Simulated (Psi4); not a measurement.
**Single-point calculation, with input and output: SnHCl₂F**

- system: SnHCl₂F
- method: HF/def2-TZVPP, RHF, core potentials def2 (Psi4 1.11)

The geometry comes from this level: PBE0-D4/def2-TZVP.

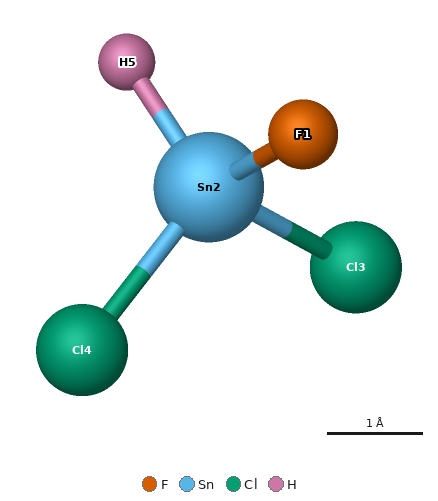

*The structure (ball-and-stick view, seen at a tilt; atoms are numbered from 1 in the order of the input). Sticks mark near contacts.*

Input (job.inp)
```
memory 1.6 GB

molecule {
  0 1
  F      0.182700    -0.375200     1.832200
  Sn     0.123500     0.094300    -0.009000
  Cl     0.495900    -1.857900    -1.151200
  Cl    -2.030200     0.775900    -0.398000
  H      1.277800     1.289200    -0.315400
  units angstrom
  symmetry c1
}

set {
  basis    def2-TZVPP
  scf_type df
  guess    gwh
}

E, wfn = energy("hf", return_wfn=True)
```

Run on 1 thread of Intel Xeon (Granite Rapids), 16 GiB of memory available, shared host.

Command:
```bash
psi4 job.inp job.out -n 1
```

What the program printed
```
Psi4 1.11 release

   => Loading Basis Set <=

    Name: DEF2-TZVPP
    Role: ORBITAL
    Keyword: BASIS

    !!!  WARNING: ECP capability is in beta. Please check occupations closely.  !!!

         ---------------------------------------------------------
                                   SCF
                              RHF Reference
                        1 Threads,   1525 MiB Core
         ---------------------------------------------------------

  ==> Geometry <==

    Molecular point group: c1
    Full point group: C1

    Geometry (in Angstrom), charge = 0, multiplicity = 1:

       Center              X                  Y                   Z               Mass
    ------------   -----------------  -----------------  -----------------  -----------------
         F            0.345133211619    -0.220999238598     1.931138491821    18.998403162730
         SN           0.285933211619     0.248500761402     0.089938491821   119.902201630000
         CL           0.658333211619    -1.703699238598    -1.052261508179    34.968852682000
         CL          -1.867766788381     0.930100761402    -0.299061508179    34.968852682000
         H            1.440233211619     1.443400761402    -0.216461508179     1.007825032230

  Running in c1 symmetry.

  Rotational constants: A =      0.10253  B =      0.06104  C =      0.04510 [cm^-1]
  Rotational constants: A =   3073.65903  B =   1829.79128  C =   1352.06164 [MHz]
  Nuclear repulsion =  331.119979334287336

  Charge       = 0
  Multiplicity = 1
  Electrons    = 66
  Nalpha       = 33
  Nbeta        = 33

  ==> Algorithm <==

  SCF Algorithm Type is DF.
  DIIS enabled.
  MOM disabled.
  Fractional occupation disabled.
  Guess Type is GWH.
  Energy threshold   = 1.00e-06
  Density threshold  = 1.00e-06
  Integral threshold = 1.00e-12

  ==> Primary Basis <==

  Basis Set: DEF2-TZVPP
    Blend: DEF2-TZVPP
    Number of shells: 61
    Number of basis functions: 179
    Number of Cartesian functions: 206
    Spherical Harmonics?: true
    Max angular momentum: 3

  Core potential: DEF2-TZVPP
    Number of shells: 4
    Number of ECP primitives: 18
    Number of ECP core electrons: 28
    Max angular momentum: 3

   => Loading Basis Set <=

    Name: (DEF2-TZVPP AUX)
    Role: JKFIT
    Keyword: DF_BASIS_SCF

  ==> Integral Setup <==

  DFHelper Memory: AOs need 0.135 GiB; user supplied 1.118 GiB.
  SCF_SUBTYPE=INCORE selected. In-core MEM_DF algorithm will be used.
  Using in-core AOs.

  ==> MemDFJK: Density-Fitted J/K Matrices <==

    J tasked:                   Yes
    K tasked:                   Yes
    wK tasked:                   No
    Memory [MiB]:              1144
    Algorithm:                 Core
    Schwarz Cutoff:           1E-12
    Mask sparsity (%):       8.6077
    Fitting Condition:        1E-10

   => Auxiliary Basis Set <=

  Basis Set: (DEF2-TZVPP AUX)
    Blend: DEF2-UNIVERSAL-JKFIT
    Number of shells: 153
    Number of basis functions: 569
    Number of Cartesian functions: 732
    Spherical Harmonics?: true
    Max angular momentum: 5

  Minimum eigenvalue in the overlap matrix is 3.7440498992E-03.
  Reciprocal condition number of the overlap matrix is 8.4627503794E-04.
    Using symmetric orthogonalization.

  ==> Pre-Iterations <==

  SCF Guess: Generalized Wolfsberg-Helmholtz applied to core Hamiltonian.

   -------------------------------------------------------
    Irrep   Nso     Nmo     Nalpha   Nbeta   Ndocc  Nsocc
   -------------------------------------------------------
     A        179     179      33      33      33       0
   -------------------------------------------------------
    Total     179     179      33      33      33       0
   -------------------------------------------------------

  ==> Iterations <==

                           Total Energy        Delta E     RMS |[F,P]|

   @DF-RHF iter   1: -1051.67278222630534   -1.05167e+03   3.23742e-01 ADIIS
   @DF-RHF iter   2: -1143.98377833071140   -9.23110e+01   7.51564e-02 ADIIS/DIIS
   @DF-RHF iter   3: -1130.52343280971922    1.34603e+01   7.90433e-02 ADIIS/DIIS
   @DF-RHF iter   4: -1196.38919075625063   -6.58658e+01   4.05471e-02 ADIIS/DIIS
   @DF-RHF iter   5: -1217.00112177894130   -2.06119e+01   2.90242e-02 ADIIS/DIIS
   @DF-RHF iter   6: -1227.06326765838617   -1.00621e+01   1.58755e-02 ADIIS/DIIS
   @DF-RHF iter   7: -1226.96756955642672    9.56981e-02   1.62997e-02 ADIIS/DIIS
   @DF-RHF iter   8: -1232.36575955116109   -5.39819e+00   3.34371e-03 ADIIS/DIIS
   @DF-RHF iter   9: -1232.55740568605620   -1.91646e-01   7.72422e-04 ADIIS/DIIS
   @DF-RHF iter  10: -1232.56569735644462   -8.29167e-03   2.28645e-04 ADIIS/DIIS
   @DF-RHF iter  11: -1232.56659830810668   -9.00952e-04   9.05406e-05 DIIS
   @DF-RHF iter  12: -1232.56678838069092   -1.90073e-04   3.13593e-05 DIIS
   @DF-RHF iter  13: -1232.56681145008451   -2.30694e-05   8.94674e-06 DIIS
   @DF-RHF iter  14: -1232.56681533585447   -3.88577e-06   3.13590e-06 DIIS
   @DF-RHF iter  15: -1232.56681579405449   -4.58200e-07   8.77730e-07 DIIS
  Energy and wave function converged.

  ==> Post-Iterations <==

    Orbital Energies [Eh]
    ---------------------

    Doubly Occupied:

       1A   -104.848224     2A   -104.848222     3A    -26.266997
       4A    -10.576907     5A    -10.576899     6A     -8.043499
       7A     -8.043492     8A     -8.042372     9A     -8.042365
      10A     -8.042357    11A     -8.042350    12A     -5.951749
      13A     -4.144039    14A     -4.142985    15A     -4.141019
      16A     -1.560756    17A     -1.418549    18A     -1.413741
      19A     -1.407738    20A     -1.407671    21A     -1.395349
      22A     -1.107006    23A     -1.088797    24A     -0.720631
      25A     -0.635837    26A     -0.633403    27A     -0.605610
      28A     -0.534759    29A     -0.528335    30A     -0.493786
      31A     -0.485278    32A     -0.477635    33A     -0.477160

    Virtual:

      34A      0.059174    35A      0.078289    36A      0.088606
      37A      0.144977    38A      0.176848    39A      0.204034
      40A      0.204770    41A      0.244800    42A      0.309582
      43A      0.315435    44A      0.328994    45A      0.332232
      46A      0.361876    47A      0.436288    48A      0.492408
      49A      0.496583    50A      0.502196    51A      0.505288
      52A      0.520822    53A      0.560024    54A      0.594605
      55A      0.605995    56A      0.625214    57A      0.640995
      58A      0.659095    59A      0.675859    60A      0.685669
      61A      0.688203    62A      0.722226    63A      0.752342
      64A      0.792737    65A      0.832483    66A      0.852272
      67A      0.874607    68A      0.947595    69A      0.970295
      70A      0.975649    71A      1.006579    72A      1.084224
      73A      1.110547    74A      1.133477    75A      1.150458
      76A      1.155494    77A      1.179953    78A      1.193767
      79A      1.204692    80A      1.226378    81A      1.263667
      82A      1.293638    83A      1.312036    84A      1.332677
      85A      1.545174    86A      1.578594    87A      1.761804
      88A      2.062022    89A      2.069802    90A      2.081743
      91A      2.094756    92A      2.126651    93A      2.151797
      94A      2.168285    95A      2.177330    96A      2.197730
      97A      2.208089    98A      2.288981    99A      2.302322
     100A      2.349751   101A      2.358214   102A      2.365434
     103A      2.372299   104A      2.377192   105A      2.392138
     106A      2.392560   107A      2.392999   108A      2.413034
     109A      2.425000   110A      2.431306   111A      2.442308
     112A      2.496760   113A      2.501656   114A      2.506376
     115A      2.541171   116A      2.544173   117A      2.571390
     118A      2.576099   119A      2.593738   120A      2.620568
     121A      2.792461   122A      2.808293   123A      2.822518
     124A      2.835696   125A      2.852098   126A      2.903599
     127A      2.915191   128A      2.971824   129A      3.050264
     130A      3.149459   131A      3.508463   132A      3.510745
     133A      3.670177   134A      3.737070   135A      3.748892
     136A      3.765586   137A      3.900324   138A      4.079766
     139A      4.137348   140A      4.142358   141A      4.339784
     142A      4.492725   143A      4.840690   144A      7.418897
     145A      7.419011   146A      7.423314   147A      7.423800
     148A      7.432331   149A      7.433866   150A      7.446866
     151A      8.640680   152A      8.646490   153A      8.653692
     154A      8.662492   155A      8.704742   156A      8.733156
     157A      8.738564   158A      8.766856   159A      8.779498
     160A      8.781894   161A      8.930147   162A      8.933194
     163A      9.080142   164A      9.084546   165A      9.339742
     166A     11.464719   167A     11.465163   168A     11.491573
     169A     11.496397   170A     11.673762   171A     11.689975
     172A     25.715316   173A     25.755668   174A     37.205146
     175A     37.505099   176A     37.506740   177A     37.688630
     178A     58.697835   179A    114.109740

    Final Occupation by Irrep:
              A
    DOCC [    33 ]
    NA   [    33 ]
    NB   [    33 ]

  @DF-RHF Final Energy: -1232.56681579405449

   => Energetics <=

    Nuclear Repulsion Energy =            331.1199793342873363
    One-Electron Energy =               -2447.0828300684088390
    Two-Electron Energy =                 883.3960349400668974
    Total Energy =                      -1232.5668157940544916

Computation Completed

Properties will be evaluated at   0.000000,   0.000000,   0.000000 [a0]

Properties computed using the SCF density matrix

 Multipole Moments:

 ------------------------------------------------------------------------------------
     Multipole            Electronic (a.u.)      Nuclear  (a.u.)        Total (a.u.)
 ------------------------------------------------------------------------------------

 L = 1.  Multiply by 2.5417464519 to convert [e a0] to [Debye]
 Dipole X            :         18.9515042          -18.3745782            0.5769260
 Dipole Y            :         16.2680158          -15.5519731            0.7160427
 Dipole Z            :          6.6671585           -7.2377636           -0.5706051
 Magnitude           :                                                    1.0821973

 ------------------------------------------------------------------------------------

	total time  =          2 seconds =       0.03 minutes

    Psi4 run time: 0:00:02.63
```

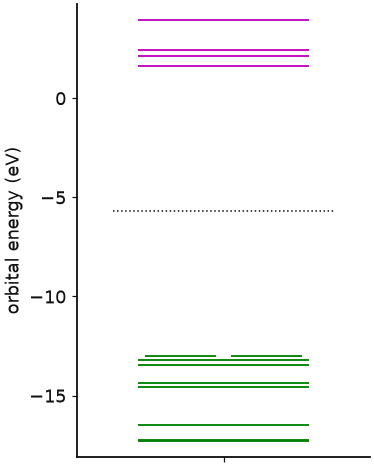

*Orbital energies near the frontier; the dotted line parts filled from empty levels, and levels within 0.02 eV of each other stand side by side.*

Highest filled −12.98 eV, lowest empty 1.61 eV, 14.59 eV apart.

Key numbers

- outcome: converged
- total energy: −1232.566816 hartree
- basis functions: 179
- HOMO: −12.98 eV
- LUMO: 1.61 eV
- dipole moment: 2.75 D
- wall time: 3.6 s
- peak memory: 0.36 GiB
